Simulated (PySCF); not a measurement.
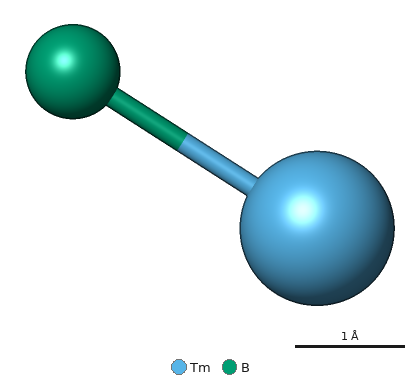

A diatomic species, drawn at its B2PLYP/x2c-SVPall (UKS) bond length. Charge 0, triplet. Singly occupied orbitals: π↑ δ↑. Program: PySCF 2.14.0; spin-free X2C-1e, Gaussian nucleus.

Give the equilibrium distance, the harmonic wavenumber and the dissociation energy to ground-configuration atoms with B2PLYP/x2c-SVPall (UKS); CAM-B3LYP/x2c-SVPall (UKS); M06-2X/x2c-SVPall (UKS); MP2/x2c-SVPall (ROHF); PBE/x2c-SVPall (UKS); PBE0/x2c-SVPall (UKS); SCS-MP2/x2c-SVPall (ROHF); r2SCAN/x2c-SVPall (UKS).

The species is TmB.

| level | r_e (Å) | ω_e (cm⁻¹) | D_e (eV) |
| --- | --- | --- | --- |
| B2PLYP/x2c-SVPall (UKS) | 2.669 | 276 | 0.50 |
| CAM-B3LYP/x2c-SVPall (UKS) | 2.656 | 295 | 0.59 |
| M06-2X/x2c-SVPall (UKS) | 2.719 | 289 | 0.68 |
| MP2/x2c-SVPall (ROHF) | 2.703 | 250 | 0.41 |
| PBE/x2c-SVPall (UKS) | 2.557 | 320 | 1.23 |
| PBE0/x2c-SVPall (UKS) | 2.648 | 301 | 0.89 |
| SCS-MP2/x2c-SVPall (ROHF) | 2.758 | 226 | 0.31 |
| r2SCAN/x2c-SVPall (UKS) | 2.495 | 348 | 1.36 |

The determinant isn't a pure spin state (⟨S²⟩ up to 2.74).
